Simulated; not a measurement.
# SnW4: from a guess to a relaxed structure

The task: take a trial cell of SnW4 to zero force and stress.

Computed with an electronic-structure code (DFT PBE, scalar-relativistic, plane waves, PAW, unless a step's input says otherwise).

### Step 1. Starting point

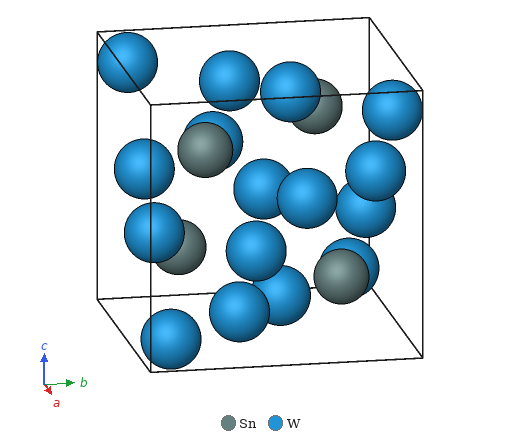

Start, viewed slightly off an axis; tin teal, tungsten blue. The cell drawn here is the conventional one.

Structure file:

```
Sn W
1.0
     0.00000    3.80325    3.80325
     3.80325    0.00000    3.80325
     3.80325    3.80325    0.00000
Sn W
1 4
Direct
  0.75000 0.75000 0.75000
  0.09364 0.09364 0.09364
  0.09364 0.09364 0.71909
  0.09364 0.71909 0.09364
  0.71909 0.09364 0.09364
```

The cell is invented: random cell by space group and Wyckoff sites (F-43m, No. 216). Its size is a rough estimate.

### Step 2. Probe: one point on a coarse mesh

Input file input.yaml:

```yaml
crystal:
  lattice:
    - [0.0, 3.80324506, 3.80324506]
    - [3.80324506, 0.0, 3.80324506]
    - [3.80324506, 3.80324506, 0.0]
  atoms:
    - { symbol: Sn, position: [0.75, 0.75, 0.75] }
    - { symbol: W, position: [0.09363811, 0.09363811, 0.09363811] }
    - { symbol: W, position: [0.09363811, 0.09363811, 0.71908566] }
    - { symbol: W, position: [0.09363811, 0.71908566, 0.09363811] }
    - { symbol: W, position: [0.71908566, 0.09363811, 0.09363811] }
basis:
  ecutwfc: 420
kpoints:
  mp_grid: { grid: [4, 4, 4] }
hamiltonian:
  xc: pbe
scf:
  occupations: { method: gaussian, width: 0.1 }
  lower_state_search: "off"
output:
  forces: true
  stress: true
  eigenvalues: true
```

Run with:

```
$ dft run input.yaml --threads 1 --pin off --max-ram 2560MiB --backend cpu --events-out ev --progress --plain --runs-dir out
```

The program printed, cut to the lines that bear on the results:

```text
[...]
SCF converged after 8 iterations
Free energy (F): -47537.145545 eV
[...]
E sigma→0 (E₀):  -47537.135131 eV
Entropy (-TS):   -0.020828 eV (-4.166 meV/atom)
Fermi energy:    15.119133 eV
[...]
--- Forces (eV/Å), atoms counted from 1 ---
  atom   1  Sn     0.00000000    -0.00000000     0.00000000
  atom   2  W     23.95700145    23.95700145    23.95700145
  atom   3  W    -23.95700145   -23.95700145    23.95700145
  atom   4  W    -23.95700145    23.95700145   -23.95700145
  atom   5  W     23.95700145   -23.95700145   -23.95700145
[...]
--- Stress (GPa, compression-positive) ---
       98.859932       0.000000       0.000000
        0.000000      98.859932      -0.000000
        0.000000      -0.000000      98.859932
  P = ⅓ Tr σ = 98.8599 GPa (988.599 kbar)
--- Band table (eV; the first three rows and the last of 8) ---
[...]
```

It took 4.2 s on 1 thread of Arm Neoverse V1, shared host; peak memory 0.35 GiB.

The probe gives pressure 98.9 GPa, largest force 41.49 eV/Å, gap on this mesh none (metal). A guess like this is first relaxed loosely on the coarse mesh.

### Step 3. A loose first relaxation

Changes to input.yaml since step 2:

```diff
@@ -24 +24,6 @@
   eigenvalues: true
+relax:
+  adjacent_minimum: "off"
+  f_tol: 0.04
+  max_steps: 70
+  cell: { stress_tol: 0.4 }
```

Run with:

```
$ dft run input.yaml --threads 1 --pin off --max-ram 2560MiB --backend cpu --events-out ev --progress --plain --runs-dir out
```

The program printed:

```text
Warning: RAYON_NUM_THREADS=1 ignored (pool sized by the plan → 1); use --threads N
Engine: dft, aarch64-unknown-linux-gnu
Pseudopotentials: kind: paw
Pseudopotential: Sn, paw, valence charge 14, recommended cutoff 420 eV (normal), Sn.paw
Pseudopotential: W, paw, valence charge 14, recommended cutoff 420 eV (normal), W.paw
Functional definition: PBE
  parameter kappa = 0.804
  parameter beta = 0.06672455060314922
  exchange = pbe_x(kappa = kappa, mu = beta*pi^2/3)
  correlation = pbe_c(beta = beta)
Crystal: 5 atoms, lattice volume = 110.025 Å³
Basis set: ecut = 420 eV, 2109 PW (Γ), exchange–correlation on 72×72×72 points (8 copies of the dense FFT grid, shifted against one another)
Bands: 42, of which v1, the nominal top of the filled ones, is band 35 counted from 1 (34 counted from 0)
Symmetry: 24 space group operations
Space group: F-43m (ITA 216), of the structure as read, at distance tolerance 4.8e-5 Å
k-points: 8 of 64 (time reversal used)
Non-local potential: Sn, projectors of the file, l = 0: 2, l = 1: 2, l = 2: 2, l = 3: 2
Non-local potential: W, projectors of the file, l = 0: 3, l = 1: 2, l = 2: 2, l = 3: 1
PAW form: soft (Blöchl's): semilocal exchange-correlation on the pseudo side does not see the compensation charge
PAW one-centre angular grid: Sn, 590 points (default); XC on 64 Gauss nodes
PAW one-centre angular grid: W, 590 points (default); XC on 64 Gauss nodes
Initial density: superposition of atomic densities (neutral atoms: chi_scale 0, normalization atom), corrected by the library's trained network
Initial wavefunctions: pseudopotential atomic-orbital guess
Functional: x = pbe(κ = 0.804, μ = 0.2195149727645171), c = pbe(β = 0.06672455060314922)
SCF iter   1: F=—  HF=-47537.392237 eV  |F-HF|=—  |Δ(HF+E_count)|=         —  Δρ=3.01e-2  dr2=9.82e-1  ethr=1.77e-3  ⟨swp⟩=6.5  Hψ=1551  notcnv=0
preconditioner: auto → LDOS  [metal: Δε(μ)=0.095 eV  Ē_g=10.898 eV  σ=0.100 eV  W_gap=0.50  n_scr=26 (ndim 8)  ℏωp=21.8 eV  f_vac=0.062  D(μ)=3.81/eV (n_scr^D=26)  β→1.0]
SCF iter   2: F=—  HF=-47537.234665 eV  |F-HF|=—  |Δ(HF+E_count)|=   1.58e-1  Δρ=1.40e-2  dr2=3.60e-1  ethr=1.40e-3  ⟨swp⟩=3.4  Hψ=822  notcnv=0  defer=10
SCF iter   3: F=—  HF=-47537.145850 eV  |F-HF|=—  |Δ(HF+E_count)|=   8.88e-2  Δρ=3.36e-3  dr2=2.40e-2  ethr=5.14e-4  ⟨swp⟩=2.4  Hψ=616  notcnv=0  defer=10
SCF iter   4: F=—  HF=-47537.144197 eV  |F-HF|=—  |Δ(HF+E_count)|=   1.65e-3  Δρ=8.65e-4  dr2=9.97e-4  ethr=3.43e-5  ⟨swp⟩=2.0  Hψ=521  notcnv=0  defer=10
SCF iter   5: F=—  HF=-47537.145340 eV  |F-HF|=—  |Δ(HF+E_count)|=   1.14e-3  Δρ=2.40e-4  dr2=1.16e-4  ethr=1.42e-6  ⟨swp⟩=2.9  Hψ=584  notcnv=0  defer=10
SCF iter   6: F=—  HF=-47537.145546 eV  |F-HF|=—  |Δ(HF+E_count)|=   2.06e-4  Δρ=8.21e-5  dr2=1.31e-5  ethr=1.66e-7  ⟨swp⟩=2.6  Hψ=487  notcnv=0  defer=10
SCF iter   7: F=—  HF=-47537.145545 eV  |F-HF|=—  |Δ(HF+E_count)|=   5.85e-7  Δρ=4.28e-5  dr2=2.50e-6  ethr=1.87e-8  ⟨swp⟩=2.1  Hψ=488  notcnv=0  defer=10
SCF iter   8: F=-47537.145545 eV  HF=-47537.145545 eV  |F-HF|=2.43e-8  |Δ(HF+E_count)|=   4.17e-7  Δρ=7.89e-6  dr2=8.87e-8  ethr=1.43e-10  ⟨swp⟩=10.8  Hψ=1682  notcnv=0
SCF 1 converged in 8 iterations: F = -47537.145545 eV  dr2 = 8.87e-8
relax step   1: F+E_penalty+E_count = -47537.14554473 eV  Δ(F+E_penalty+E_count) = +0.000e0 eV  max|allowed force component| = 2.396e1 eV/Å  Δτ_max = 0.0000 Å  P = +98.860 GPa  Ω = 110.025 Å³  (8 SCF iters, dr2 threshold 1.00e-7 eV, accepted)
Crystal: 5 atoms, lattice volume = 114.595 Å³
Basis set: ecut = 420 eV, 2229 PW (Γ), exchange–correlation on 72×72×72 points (8 copies of the dense FFT grid, shifted against one another)
Initial density: handed on by an earlier stage of this run
Initial wavefunctions: those handed on with the density
SCF iter   1: F=—  HF=-47556.068130 eV  |F-HF|=—  |Δ(HF+E_count)|=         —  Δρ=5.06e-2  dr2=6.08e0  ethr=3.10e-3  ⟨swp⟩=7.9  Hψ=1498  notcnv=0
preconditioner: auto → LDOS  [metal: Δε(μ)=0.080 eV  Ē_g=9.609 eV  σ=0.100 eV  W_gap=0.43  n_scr=26 (ndim 8)  ℏωp=21.4 eV  f_vac=0.048  D(μ)=6.90/eV (n_scr^D=64)  β→1.0]
SCF iter   2: F=—  HF=-47554.838343 eV  |F-HF|=—  |Δ(HF+E_count)|=    1.23e0  Δρ=3.12e-2  dr2=1.94e0  ethr=3.10e-3  ⟨swp⟩=3.4  Hψ=845  notcnv=0  defer=11
SCF iter   3: F=—  HF=-47554.620411 eV  |F-HF|=—  |Δ(HF+E_count)|=   2.18e-1  Δρ=7.10e-3  dr2=1.13e-1  ethr=2.77e-3  ⟨swp⟩=2.9  Hψ=621  notcnv=0  defer=11
SCF iter   4: F=—  HF=-47554.604928 eV  |F-HF|=—  |Δ(HF+E_count)|=   1.55e-2  Δρ=1.87e-3  dr2=6.44e-3  ethr=1.61e-4  ⟨swp⟩=2.0  Hψ=590  notcnv=0  defer=11
SCF iter   5: F=—  HF=-47554.605687 eV  |F-HF|=—  |Δ(HF+E_count)|=   7.59e-4  Δρ=4.62e-4  dr2=3.97e-4  ethr=9.20e-6  ⟨swp⟩=2.0  Hψ=428  notcnv=0  defer=11
SCF iter   6: F=—  HF=-47554.605829 eV  |F-HF|=—  |Δ(HF+E_count)|=   1.42e-4  Δρ=1.21e-4  dr2=1.99e-5  ethr=5.68e-7  ⟨swp⟩=2.0  Hψ=436  notcnv=0  defer=11
SCF iter   7: F=—  HF=-47554.605834 eV  |F-HF|=—  |Δ(HF+E_count)|=   5.01e-6  Δρ=3.00e-5  dr2=7.87e-7  ethr=2.84e-8  ⟨swp⟩=2.5  Hψ=607  notcnv=0  defer=11
SCF iter   8: F=-47554.605834 eV  HF=-47554.605834 eV  |F-HF|=3.10e-8  |Δ(HF+E_count)|=   5.07e-7  Δρ=9.29e-6  dr2=8.11e-8  ethr=7.14e-10  ⟨swp⟩=12.2  Hψ=1513  notcnv=0
SCF 2 converged in 8 iterations: F = -47554.605834 eV  dr2 = 8.11e-8
relax step   2: F+E_penalty+E_count = -47554.60583445 eV  Δ(F+E_penalty+E_count) = -1.746e1 eV  max|allowed force component| = 4.121e0 eV/Å  Δτ_max = 0.1950 Å  P = +12.602 GPa  Ω = 114.595 Å³  energy of the carried Pulay correction = -2.307e-3 eV  (8 SCF iters, dr2 threshold 5.00e-7 eV, accepted)
Crystal: 5 atoms, lattice volume = 102.180 Å³
Basis set: ecut = 420 eV, 1989 PW (Γ), exchange–correlation on 72×72×72 points (8 copies of the dense FFT grid, shifted against one another)
iter 1 solved again at ethr=7.35e-4 eV; its pass at ethr=3.10e-3 eV (dr2=5.15e-1 eV) is discarded
SCF iter   1: F=—  HF=-47555.899322 eV  |F-HF|=—  |Δ(HF+E_count)|=         —  Δρ=1.81e-2  dr2=5.18e-1  ethr=7.35e-4  ⟨swp⟩=1.0  Hψ=1750  notcnv=0
preconditioner: auto → LDOS  [insulator: Δε(μ)=0.222 eV  Ē_g=9.689 eV  σ=0.100 eV  W_gap=0.71  n_scr=26 (ndim 8)  ℏωp=22.6 eV  f_vac=0.025  D(μ)=3.23/eV (n_scr^D=14)  ε∞_Penn≈6.5  β→1.0]
SCF iter   2: F=—  HF=-47555.911045 eV  |F-HF|=—  |Δ(HF+E_count)|=   1.17e-2  Δρ=1.36e-2  dr2=5.74e-1  ethr=7.35e-4  ⟨swp⟩=3.1  Hψ=720  notcnv=0
SCF iter   3: F=—  HF=-47555.766313 eV  |F-HF|=—  |Δ(HF+E_count)|=   1.45e-1  Δρ=2.54e-3  dr2=1.35e-2  ethr=7.35e-4  ⟨swp⟩=2.2  Hψ=614  notcnv=0  defer=11
SCF iter   4: F=—  HF=-47555.763454 eV  |F-HF|=—  |Δ(HF+E_count)|=   2.86e-3  Δρ=6.39e-4  dr2=7.74e-4  ethr=1.92e-5  ⟨swp⟩=2.0  Hψ=501  notcnv=0  defer=11
SCF iter   5: F=—  HF=-47555.763373 eV  |F-HF|=—  |Δ(HF+E_count)|=   8.10e-5  Δρ=1.33e-4  dr2=1.80e-5  ethr=1.11e-6  ⟨swp⟩=2.0  Hψ=436  notcnv=0  defer=11
SCF iter   6: F=—  HF=-47555.763367 eV  |F-HF|=—  |Δ(HF+E_count)|=   6.71e-6  Δρ=2.27e-5  dr2=7.90e-7  ethr=2.58e-8  ⟨swp⟩=2.0  Hψ=436  notcnv=0  defer=11
SCF iter   7: F=-47555.763367 eV  HF=-47555.763367 eV  |F-HF|=5.11e-9  |Δ(HF+E_count)|=   9.52e-8  Δρ=5.90e-6  dr2=2.57e-8  ethr=7.14e-10  ⟨swp⟩=10.2  Hψ=1606  notcnv=0
SCF 3 converged in 7 iterations: F = -47555.763367 eV  dr2 = 2.57e-8
relax step   3: F+E_penalty+E_count = -47555.76336652 eV  Δ(F+E_penalty+E_count) = -1.158e0 eV  max|allowed force component| = 3.190e0 eV/Å  Δτ_max = 0.0929 Å  P = +18.994 GPa  Ω = 102.180 Å³  energy of the carried Pulay correction = +4.193e-3 eV  (7 SCF iters, dr2 threshold 5.00e-7 eV, accepted)
[... 11 lines left out ...]
relax step   4: F+E_penalty+E_count = -47557.13788899 eV  Δ(F+E_penalty+E_count) = -1.375e0 eV  max|allowed force component| = 9.955e-2 eV/Å  Δτ_max = 0.1459 Å  P = -7.387 GPa  Ω = 112.958 Å³  energy of the carried Pulay correction = -1.492e-3 eV  (8 SCF iters, dr2 threshold 5.00e-7 eV, accepted)
[... 11 lines left out ...]
relax step   5: F+E_penalty+E_count = -47557.25581601 eV  Δ(F+E_penalty+E_count) = -1.179e-1 eV  max|allowed force component| = 1.550e-2 eV/Å  Δτ_max = 0.0070 Å  P = -2.806 GPa  Ω = 109.450 Å³  energy of the carried Pulay correction = +2.973e-4 eV  (7 SCF iters, dr2 threshold 5.00e-7 eV, accepted)
[... 11 lines left out ...]
relax step   6: F+E_penalty+E_count = -47557.27376839 eV  Δ(F+E_penalty+E_count) = -1.795e-2 eV  max|allowed force component| = 2.151e-2 eV/Å  Δτ_max = 0.0007 Å  P = +0.027 GPa  Ω = 107.525 Å³  energy of the carried Pulay correction = +1.303e-3 eV  (6 SCF iters, dr2 threshold 5.00e-7 eV, accepted)
Initial wavefunctions: pseudopotential atomic-orbital guess (no wavefunctions were taken with the density)
iter 1 solved again at ethr=2.34e-8 eV; its pass at ethr=3.10e-3 eV (dr2=1.64e-5 eV) is discarded
SCF iter   1: F=—  HF=-47557.272924 eV  |F-HF|=—  |Δ(HF+E_count)|=         —  Δρ=5.48e-5  dr2=6.27e-7  ethr=2.34e-8  ⟨swp⟩=4.5  Hψ=2474  notcnv=0
preconditioner: auto → LDOS  [metal: Δε(μ)=0.043 eV  Ē_g=9.351 eV  σ=0.100 eV  W_gap=0.23  n_scr=26 (ndim 8)  ℏωp=22.1 eV  f_vac=0.032  D(μ)=11.77/eV (n_scr^D=168)  β→1.0]
SCF iter   2: F=—  HF=-47557.272925 eV  |F-HF|=—  |Δ(HF+E_count)|=   6.03e-7  Δρ=1.06e-5  dr2=1.13e-7  ethr=8.96e-10  ⟨swp⟩=2.0  Hψ=614  notcnv=0
SCF iter   3: F=—  HF=-47557.272925 eV  |F-HF|=—  |Δ(HF+E_count)|=   3.55e-8  Δρ=3.92e-6  dr2=2.00e-8  ethr=1.61e-10  ⟨swp⟩=2.0  Hψ=486  notcnv=0
SCF iter   4: F=—  HF=-47557.272925 eV  |F-HF|=—  |Δ(HF+E_count)|=   3.88e-9  Δρ=1.71e-6  dr2=6.64e-9  ethr=2.86e-11  ⟨swp⟩=2.1  Hψ=458  notcnv=0
SCF iter   5: F=-47557.272925 eV  HF=-47557.272925 eV  |F-HF|=6.04e-10  |Δ(HF+E_count)|=   1.27e-9  Δρ=8.28e-7  dr2=9.40e-10  ethr=4.57e-12  ⟨swp⟩=6.1  Hψ=1217  notcnv=0
SCF 7 converged in 5 iterations: F = -47557.272925 eV  dr2 = 9.40e-10
relax step   7: F+E_penalty+E_count = -47557.27292453 eV  Δ(F+E_penalty+E_count) = +8.439e-4 eV  max|allowed force component| = 2.145e-2 eV/Å  Δτ_max = 0.0000 Å  P = -0.005 GPa  Ω = 107.525 Å³  stress off target by 5.15e-3 GPa  SCF on the basis re-selected at this cell (its energy is not comparable with the rows above)  (5 SCF iters)
basis re-selected at this cell: Δ(F+E_penalty+E_count) = +8.439e-4 eV, ΔP = -0.032 GPa vs the last step (what re-selecting the basis moved, of the pressure what is left beyond the Pulay correction that the steps carried, after the strain that the cell walked since its last selection, with what the two solves' SCF thresholds leave and, on support functions, any second-order correction that the steps lacked; it is no measure of the basis error at this ecutwfc). This SCF's stress stands 5.15e-3 GPa from its target on what of the cell is left free (relax.cell.stress_tol is 4.00e-1 GPa) and its largest allowed force component is 2.15e-2 eV/Å (relax.f_tol is 4.00e-2 eV/Å): within both
SCF converged after 5 iterations
Free energy (F): -47557.272925 eV
Harris-Foulkes:  -47557.272925 eV  (|F-HF|=6.04e-10)
Internal energy: -47557.214095 eV  (E = F + TS)
E sigma→0 (E₀):  -47557.243510 eV
Entropy (-TS):   -0.058830 eV (-11.766 meV/atom)
Fermi energy:    15.223819 eV
--- Per-component energies (eV) ---
  E_band       = -733.667399
  E_kinetic    = 1982.089139
  E_local      = -4891.095744  (includes V_loc(G=0)·N_el)
  E_nonlocal   = -20.753391
  E_hartree    = 2050.835964
  E_xc         = -1442.993113
  E_vxc        = -1042.162277  (∫ρ·V_xc dr)
  E_paw        = -38392.209067  (= ΣΔE_a)
  E_vpaw       = -863.417581  (= ΣTr[D̂ρ^β])
  E_aug_tail   = -0.000233  (compensation charges beyond the density's cutoff)
  E_ewald      = -6843.087650
  E_smearing   = -0.058830  (= −TS)
  E_closure    = 0.000000  (closes the sum)
  Σ components = -47557.272925   (vs F -47557.272925, Δ=0.00e0)
--- Forces (eV/Å), atoms counted from 1 ---
  atom   1  Sn     0.00000000    -0.00000000    -0.00000000
  atom   2  W     -0.02145247    -0.02145247    -0.02145247
  atom   3  W      0.02145247     0.02145247    -0.02145247
  atom   4  W      0.02145247    -0.02145247     0.02145247
  atom   5  W     -0.02145247     0.02145247     0.02145247
  max |Σ_I F_I| component: 1.18e-16 eV/Å
--- Stress (GPa, compression-positive) ---
       -0.005154       0.000000       0.000000
        0.000000      -0.005154      -0.000000
        0.000000       0.000000      -0.005154
  P = ⅓ Tr σ = -0.0052 GPa (-0.052 kbar)
--- Band table (eV; the first three rows and the last of 8) ---
  k-point 0: bands = ["-58.5452", "-58.3772", "-58.3772", "-58.3772", "-23.8655", "-23.1852", "-23.1852", "-23.1852", "-22.9798", "-22.9798", "-22.3638", "-22.3638", "-22.3638", "-22.0374", "-22.0374", "-22.0374", "-6.2330", "-6.2330", "-6.2243", "-6.2243", "-6.2243", "5.7728", "8.5237", "10.7719", "10.7719", "10.7719", "11.4542", "11.4542", "11.4542", "12.6357", "12.6357", "14.9441", "16.3149", "16.3149", "16.3149", "17.5775", "17.5775", "17.5775", "17.6501", "17.6501", "17.6501", "17.9034"]
  k-point 1: bands = ["-58.5286", "-58.3942", "-58.3772", "-58.3772", "-23.7261", "-23.1294", "-23.1278", "-23.1278", "-22.9327", "-22.9327", "-22.4541", "-22.4541", "-22.3637", "-22.2692", "-22.0631", "-22.0631", "-6.2345", "-6.2345", "-6.2251", "-6.2238", "-6.2238", "6.2745", "8.8193", "10.6695", "11.1492", "11.1492", "11.4010", "11.8884", "11.8884", "12.9790", "12.9790", "14.5322", "15.2232", "15.2232", "15.8228", "16.6224", "16.6224", "16.8214", "17.4666", "17.6774", "17.6774", "18.4809"]
  k-point 2: bands = ["-58.5062", "-58.4171", "-58.3772", "-58.3772", "-23.5793", "-23.0886", "-23.0886", "-22.9107", "-22.7724", "-22.7724", "-22.6710", "-22.6466", "-22.6466", "-22.3636", "-22.0817", "-22.0817", "-6.2358", "-6.2358", "-6.2260", "-6.2237", "-6.2237", "7.0084", "8.6264", "10.8455", "11.6039", "11.6039", "12.0123", "12.4163", "12.4163", "13.6991", "13.7960", "13.7960", "14.1726", "14.6086", "14.6086", "14.9400", "14.9400", "16.9332", "17.3613", "17.6355", "17.6355", "17.7391"]
  k-point 7: bands = ["-58.4789", "-58.4446", "-58.3772", "-58.3772", "-23.2974", "-23.1725", "-23.0060", "-22.9773", "-22.8096", "-22.7826", "-22.6837", "-22.6738", "-22.4887", "-22.4789", "-22.1875", "-22.1846", "-6.2380", "-6.2354", "-6.2248", "-6.2245", "-6.2242", "7.3211", "9.9465", "10.3119", "11.5801", "12.1409", "12.3550", "12.4182", "12.6444", "13.0312", "13.2142", "13.5750", "14.0831", "14.2906", "14.4462", "15.1362", "15.5852", "15.8428", "16.1502", "16.6160", "16.7671", "18.0610"]
--- Relaxed structure (6 steps of the walk, 6 accepted, 1 SCFs on fresh bases) ---
  F+E_penalty+E_count = -47557.27292453 eV   max|allowed force component| = 2.145e-2 eV/Å   (the final SCF, on the basis selected at the relaxed cell)
  cell:  # Å, volume = 107.5251 Å³
    - [2.1139019804984756e-33, 3.7742142973309614, 3.7742142973309614]
    - [3.774214297330961, -2.97445122692671e-32, 3.7742142973309614]
    - [3.774214297330961, 3.7742142973309614, -2.948975405683893e-32]
  atoms:
    - { symbol: Sn, position: [0.75, 0.75, 0.75] }
    - { symbol: W, position: [0.1271501649370713, 0.12715016493707124, 0.12715016493707126] }
    - { symbol: W, position: [0.12715016493707137, 0.12715016493707115, 0.6185495051887864] }
    - { symbol: W, position: [0.12715016493707137, 0.6185495051887864, 0.1271501649370711] }
    - { symbol: W, position: [0.6185495051887866, 0.12715016493707124, 0.1271501649370712] }
```

It took 29 s on 1 thread of Arm Neoverse V1, shared host; peak memory 0.37 GiB.

Relaxation path:

```
step  E - E(step 1) (eV/cell)  largest force component (eV/Å)  pressure (GPa)  volume (Å³)
   1                   0.0000                         23.9570           98.86       110.03
   2                 -17.4603                          4.1210           12.60       114.59
   3                 -18.6178                          3.1903           18.99       102.18
   4                 -19.9923                          0.0995           -7.39       112.96
   5                 -20.1103                          0.0155           -2.81       109.45
   6                 -20.1282                          0.0215            0.03       107.53
   7                 -20.1274                          0.0215           -0.01       107.53
```

Step 1 is the start. Step 7 repeats the geometry before it on a plane-wave basis chosen anew for that cell, so its energy need not be comparable with the rows above.

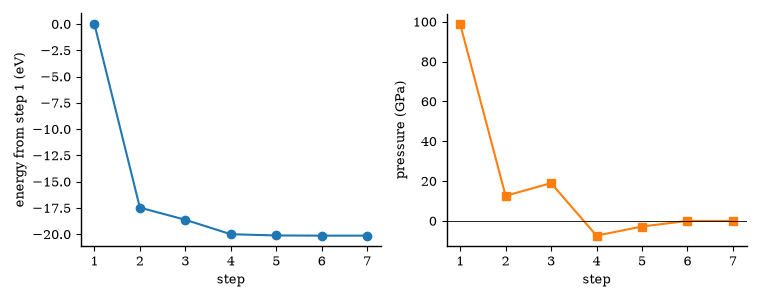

Energy and pressure along the relaxation.

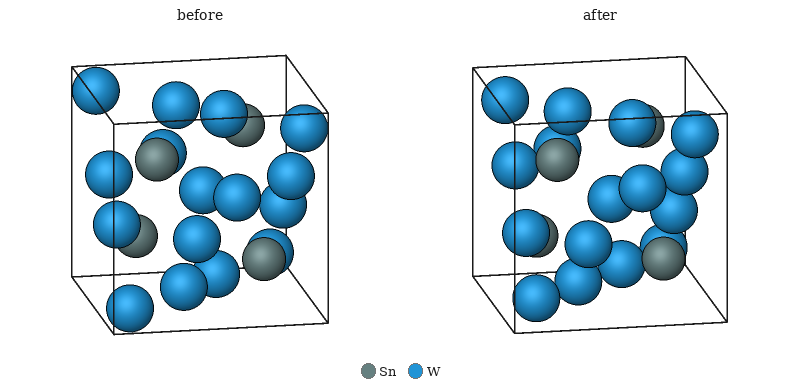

Before and after, at one scale.

Lengths and angles in the start's conventional setting:

|  | before | after | change |
| --- | --- | --- | --- |
| a (Å) | 7.606 | 7.548 | -0.8 % |
| b (Å) | 7.606 | 7.548 | -0.8 % |
| c (Å) | 7.606 | 7.548 | -0.8 % |
| volume (Å³/atom) | 22.01 | 21.51 | -2.3 % |
| shortest distance (Å) | 2.015 | 2.623 | +30.2 % |
| space group (0.01 Å) | F-43m | F-43m | same |

Forces and stress were held to the start's 24 operations: a distortion of lower symmetry was not tested.

(Continued in part 2 of 2.)
